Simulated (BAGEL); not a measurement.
**BSiH4O2F (SMILES O[SiH2]B(O)F): HF/6-31G(d) (density fitting with qzvpp-jkfit, spherical functions)**

Aim: the vertical singlet–triplet gap of BSiH4O2F at HF/6-31G* (density fitting with qzvpp-jkfit, spherical functions), from 2 runs. 

Program for the calculation: BAGEL 1.2.2.

## (1) The structure to begin with

BSiH4O2F: 9 atoms, total charge 0, spin state singlet. As SMILES, `O[SiH2]B(O)F`. The shape is that of a PBE0-D4/def2-TZVP optimisation. This is one conformer, not always the lowest.

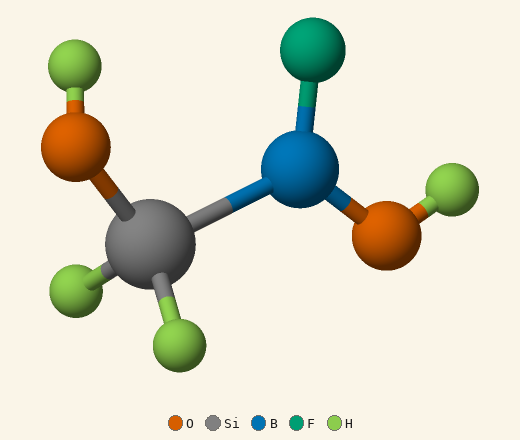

The structure, seen from a chosen angle (oxygen orange, silicon grey, boron blue, fluorine teal, hydrogen green).

## (2) The energy at HF/6-31G(d) (density fitting with qzvpp-jkfit, spherical functions)

File hf.json:

```json
{ "bagel": [

{
  "title": "molecule",
  "basis": "6-31gs.json",
  "df_basis": "qzvpp-jkfit",
  "angstrom": true,
  "geometry": [
    { "atom": "O", "xyz": [       1.152500,       0.650100,       1.703000 ] },
    { "atom": "Si", "xyz": [       0.837600,      -0.439800,       0.500200 ] },
    { "atom": "B", "xyz": [      -0.701500,       0.194000,      -0.670900 ] },
    { "atom": "O", "xyz": [      -0.968000,      -0.381600,      -1.859000 ] },
    { "atom": "F", "xyz": [      -1.488500,       1.196900,      -0.250400 ] },
    { "atom": "H", "xyz": [       0.401000,       1.098100,       2.092900 ] },
    { "atom": "H", "xyz": [       2.093300,      -0.579800,      -0.278100 ] },
    { "atom": "H", "xyz": [       0.493300,      -1.781600,       1.056300 ] },
    { "atom": "H", "xyz": [      -1.731300,      -0.002600,      -2.311100 ] }
  ]
},

{ "title": "hf" },

{ "title": "print", "file": "orbitals.molden", "orbitals": true }

]}
```

The basis set 6-31G* is read from a file made from the Basis Set Exchange's data (not shown).

Run with:

```console
$ BAGEL_NUM_THREADS=1 BAGEL hf.json > hf.out
```

What it wrote:

```text
* using 1 threads per process

  ===============================================================
  ===============================================================

  *** Geometry ***

  { "atom" : "O", "xyz" : [      2.177909,      1.228511,      3.218204 ] },
  { "atom" : "Si", "xyz" : [      1.582835,     -0.831102,      0.945241 ] },
  { "atom" : "B", "xyz" : [     -1.325643,      0.366607,     -1.267817 ] },
  { "atom" : "O", "xyz" : [     -1.829255,     -0.721119,     -3.513001 ] },
  { "atom" : "F", "xyz" : [     -2.812857,      2.261813,     -0.473187 ] },
  { "atom" : "H", "xyz" : [      0.757780,      2.075108,      3.955008 ] },
  { "atom" : "H", "xyz" : [      3.955764,     -1.095663,     -0.525533 ] },
  { "atom" : "H", "xyz" : [      0.932202,     -3.366736,      1.996118 ] },
  { "atom" : "H", "xyz" : [     -3.271683,     -0.004913,     -4.367346 ] },

  Number of auxiliary basis functions:      506

  Since a DF basis is specified, we compute 2- and 3-index integrals:
    o Being stored without compression. Storage requirement is 0.027 GB

  Number of basis functions:       82
  Number of electrons      :       48

    * METHOD: MOLECULE                             0.22

  *** RHF ***

  === Nuclear Repulsion ===
   215.3565290372

      * DIIS with orbital gradients will be used.

  === RHF iteration (6-31gs.json) ===
      0       -564.88175770          0.02628730           0.07
      1       -565.10314063          0.01671531           0.05
      2       -565.22570139          0.00159430           0.05
      3       -565.22748301          0.00041404           0.05
      4       -565.22758051          0.00012337           0.05
      5       -565.22759056          0.00002981           0.05
      6       -565.22759132          0.00000880           0.05
      7       -565.22759141          0.00000200           0.05
      8       -565.22759141          0.00000109           0.05
      9       -565.22759141          0.00000029           0.05
     10       -565.22759141          0.00000010           0.05
     11       -565.22759141          0.00000004           0.05
     12       -565.22759141          0.00000001           0.05
     13       -565.22759141          0.00000000           0.05
    * SCF iteration converged.

    * Permanent dipole moment:
           (    0.973023,    -0.182460,     0.361914) a.u.

    * METHOD: HF                                   0.89

    * METHOD: PRINT                                0.01

  ===============================================================
```

Wall time 1.5 s (1 thread of Intel Xeon 6975P-C (Granite Rapids), shared host); peak memory 0.12 GiB.

## (3) The triplet, same level

File calc.json:

```json
{ "bagel": [

{
  "title": "molecule",
  "basis": "6-31gs.json",
  "df_basis": "qzvpp-jkfit",
  "angstrom": true,
  "geometry": [
    { "atom": "O", "xyz": [       1.152500,       0.650100,       1.703000 ] },
    { "atom": "Si", "xyz": [       0.837600,      -0.439800,       0.500200 ] },
    { "atom": "B", "xyz": [      -0.701500,       0.194000,      -0.670900 ] },
    { "atom": "O", "xyz": [      -0.968000,      -0.381600,      -1.859000 ] },
    { "atom": "F", "xyz": [      -1.488500,       1.196900,      -0.250400 ] },
    { "atom": "H", "xyz": [       0.401000,       1.098100,       2.092900 ] },
    { "atom": "H", "xyz": [       2.093300,      -0.579800,      -0.278100 ] },
    { "atom": "H", "xyz": [       0.493300,      -1.781600,       1.056300 ] },
    { "atom": "H", "xyz": [      -1.731300,      -0.002600,      -2.311100 ] }
  ]
},

{ "title": "uhf", "nopen": 2 },

{ "title": "print", "file": "orbitals.molden", "orbitals": true }

]}
```

The basis set 6-31G* is read from a file made from the Basis Set Exchange's data (not shown).

Run with:

```console
$ BAGEL_NUM_THREADS=1 BAGEL calc.json > calc.out
```

What it wrote:

```text
* using 1 threads per process

  ===============================================================
  ===============================================================

  *** Geometry ***

  { "atom" : "O", "xyz" : [      2.177909,      1.228511,      3.218204 ] },
  { "atom" : "Si", "xyz" : [      1.582835,     -0.831102,      0.945241 ] },
  { "atom" : "B", "xyz" : [     -1.325643,      0.366607,     -1.267817 ] },
  { "atom" : "O", "xyz" : [     -1.829255,     -0.721119,     -3.513001 ] },
  { "atom" : "F", "xyz" : [     -2.812857,      2.261813,     -0.473187 ] },
  { "atom" : "H", "xyz" : [      0.757780,      2.075108,      3.955008 ] },
  { "atom" : "H", "xyz" : [      3.955764,     -1.095663,     -0.525533 ] },
  { "atom" : "H", "xyz" : [      0.932202,     -3.366736,      1.996118 ] },
  { "atom" : "H", "xyz" : [     -3.271683,     -0.004913,     -4.367346 ] },

  Number of auxiliary basis functions:      506

  Since a DF basis is specified, we compute 2- and 3-index integrals:
    o Being stored without compression. Storage requirement is 0.027 GB

  Number of basis functions:       82
  Number of electrons      :       48

    * METHOD: MOLECULE                             0.19

  *** Open-shell HF ***

  === Nuclear Repulsion ===
   215.3565290372

      * DIIS with orbital gradients will be used.

  === UHF iteration (6-31gs.json) ===
      0       -564.58837170          0.05161159           0.11
      1       -564.80030803          0.03870332           0.11
      2       -564.90319345          0.02648450           0.10
      3       -564.99229361          0.00284252           0.10
      4       -565.00145094          0.00205686           0.10
      5       -565.00817086          0.00139562           0.10
      6       -565.01386251          0.00076474           0.11
      7       -565.01572764          0.00040868           0.11
      8       -565.01628646          0.00022848           0.11
      9       -565.01632333          0.00009664           0.11
     10       -565.01634490          0.00003938           0.11
     11       -565.01634768          0.00001973           0.10
     12       -565.01634840          0.00000983           0.10
     13       -565.01634856          0.00000545           0.10
     14       -565.01634863          0.00000291           0.10
     15       -565.01634865          0.00000144           0.12
     16       -565.01634865          0.00000069           0.11
     17       -565.01634865          0.00000032           0.11
     18       -565.01634865          0.00000015           0.10
     19       -565.01634865          0.00000009           0.10
     20       -565.01634865          0.00000005           0.11
     21       -565.01634865          0.00000003           0.10
     22       -565.01634865          0.00000002           0.10
     23       -565.01634865          0.00000001           0.10
     24       -565.01634865          0.00000001           0.11
    * SCF iteration converged.

    * S^2 (UHF) is 2.0093

    * Permanent dipole moment:
           (    0.185133,     0.126292,    -0.355518) a.u.

    * METHOD: UHF                                  2.79

    * METHOD: PRINT                                0.01

  ===============================================================
```

Run time: 3.3 s. Hardware: 1 thread of Intel Xeon 6975P-C (Granite Rapids), shared host; peak memory 0.12 GiB.

## (4) What came out

Level: HF/6-31G* (density fitting with qzvpp-jkfit, spherical functions).

```
                                        quantity          value
                           singlet: total energy  -565.22759 Eh
                          singlet: dipole moment         2.68 D
                            singlet: HOMO energy      -11.47 eV
                            singlet: LUMO energy        3.57 eV
                          singlet: HOMO–LUMO gap       15.03 eV
                           triplet: total energy  -565.01635 Eh
                          triplet: dipole moment         1.07 D
                                   triplet: ⟨S²⟩          2.009
vertical energy of the triplet above the singlet       5.748 eV
```

**Reading.** At this shape the triplet lies 5.75 eV (555 kJ/mol) above the singlet.
